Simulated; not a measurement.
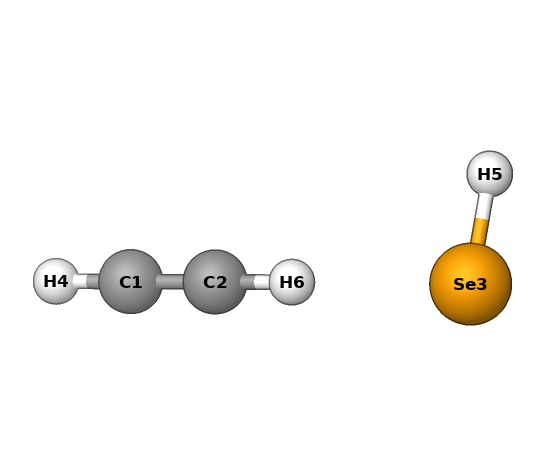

The atoms are numbered. The species has charge −1 and is a spin singlet. The computed structure is the end point of a PBE0-D4/def2-TZVPD optimisation. No frequency run is at hand to confirm it as a minimum.

Estimate the angles C2–C1–H4, C1–C2–H6.

```csv
angle,degrees
C2–C1–H4,180.0
C1–C2–H6,179.9
```

Timing: the PBE0-D4/def2-TZVPD run behind this (6 atoms in its input) needed 16 s (wall time) on 2 threads of AMD EPYC 9B14. The host was shared, so the time is rough. The program was a development build.
